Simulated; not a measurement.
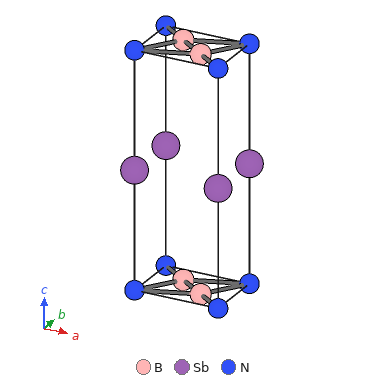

System: B₂SbN, space group P6/mmm (No. 191) (cell built by us, not taken from a database). The picture shows the cell.

Starting cell:
```xyz
4
Lattice="3.1606 0.0000 0.0000 -1.5803 2.7372 0.0000 0.0000 0.0000 6.5370" Properties=species:S:1:pos:R:3 pbc="T T T"
B     0.0000    1.8248    0.0000
B     1.5803    0.9124    0.0000
Sb    0.0000    0.0000    3.2685
N     0.0000    0.0000    0.0000
```

Computed with an electronic-structure code: elastic stress-strain coefficients at zero temperature from small strains of the given cell, Voigt order xx yy zz yz xz xy, Cartesian axes of the cell vectors; plane waves with PAW datasets, Γ-centred k mesh. Level: PBE with D3(BJ), no spin polarisation.

```tsv
setting	value
wave cutoff	420 eV
k mesh	15×15×8
occupations	Fermi–Dirac
smearing width	0.15 eV
ions	clamped
strain amplitude	0.005
```

What does the calculation give for the stiffness matrix in Voigt order?

Its least eigenvalue is negative (−36.3 GPa), so the crystal is mechanically unstable.

Stiffness matrix C (GPa), Voigt order:
```tsv
	xx	yy	zz	yz	xz	xy
xx	198.3	170.4	14.3	0.0	0.0	0.0
yy	170.4	198.3	14.3	0.0	0.0	0.0
zz	14.3	14.3	22.7	0.0	0.0	0.0
yz	0.0	0.0	0.0	-36.3	0.0	0.0
xz	0.0	0.0	0.0	0.0	-36.3	0.0
xy	0.0	0.0	0.0	0.0	0.0	14.0
```

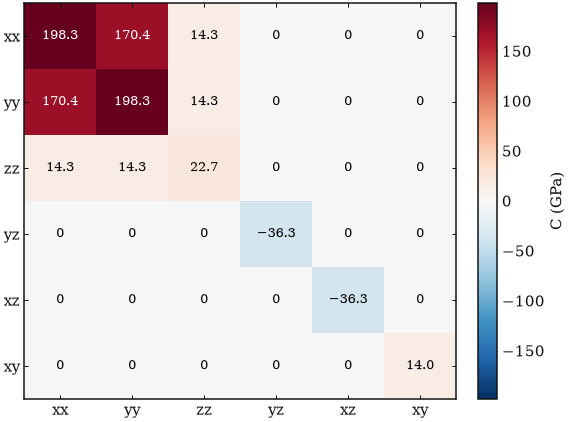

Limits of the calculation: elastic constants loosely converged; metal sensitive to the k mesh.

Time and hardware: the PBE+D3(BJ) elastic-constant run behind this (4 atoms in its input) needed 4.1 min on one thread (processor not recorded). The program was a development build.
